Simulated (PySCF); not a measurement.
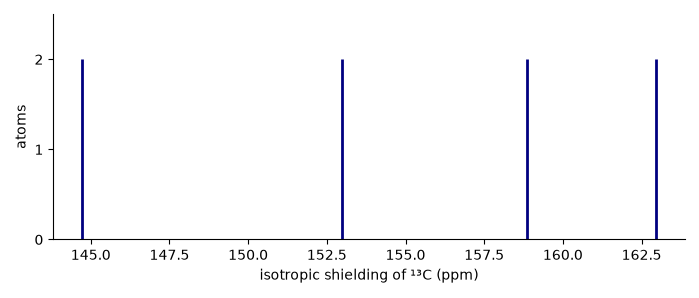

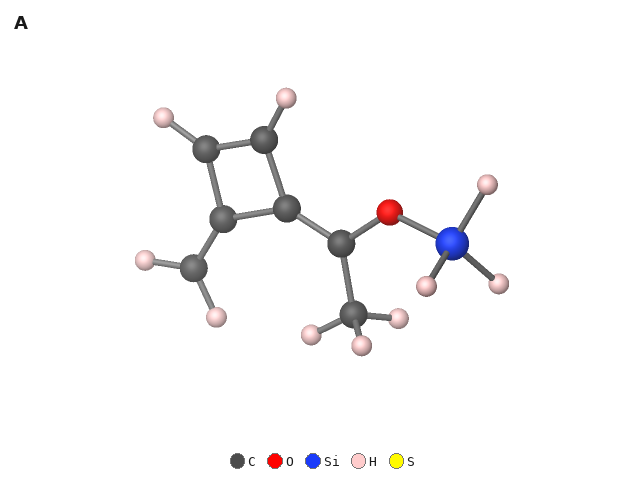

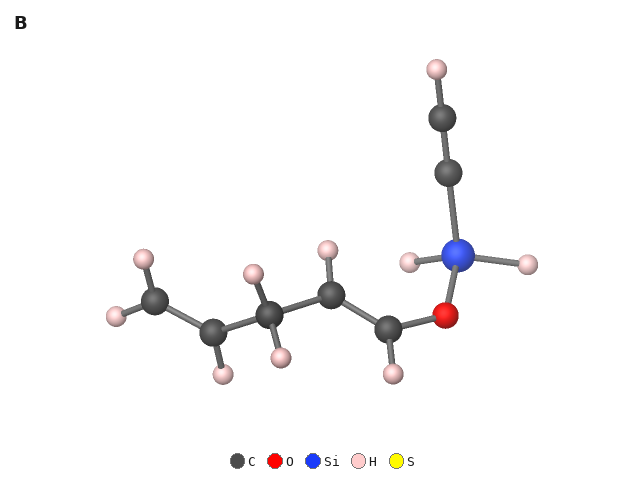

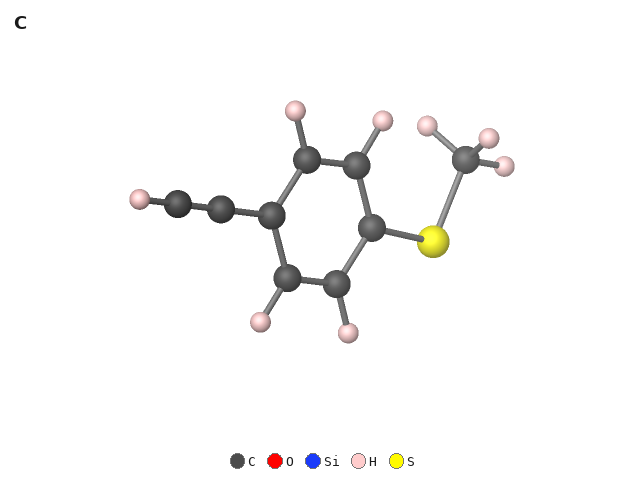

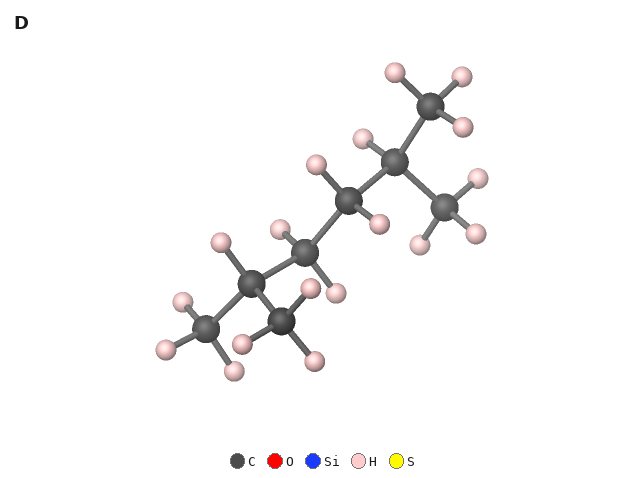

The sticks are computed shieldings of one of the molecules, for one fixed geometry (PBE0-D3(BJ)/def2-SVP) with near-equal lines merged to their mean. Low shielding means a high chemical shift. Method: GIAO PBE0/pcSseg-1 NMR shielding, non-relativistic, IEF-PCM water (PySCF 2.14.0).

**Match the spectrum to a structure.**

D, `CC(C)CCC(C)C`. Its 8 C atoms give lines at 144.7 (2 atoms), 153.0 (2 atoms), 158.9 (2 atoms), 163.0 (2 atoms) ppm.

Run times: 4 timed runs behind this (PBE0/pcSseg-1 NMR shielding; inputs of 18 to 26 atoms) took 88 s to 2.1 min of wall time each, on one thread (processor not recorded).
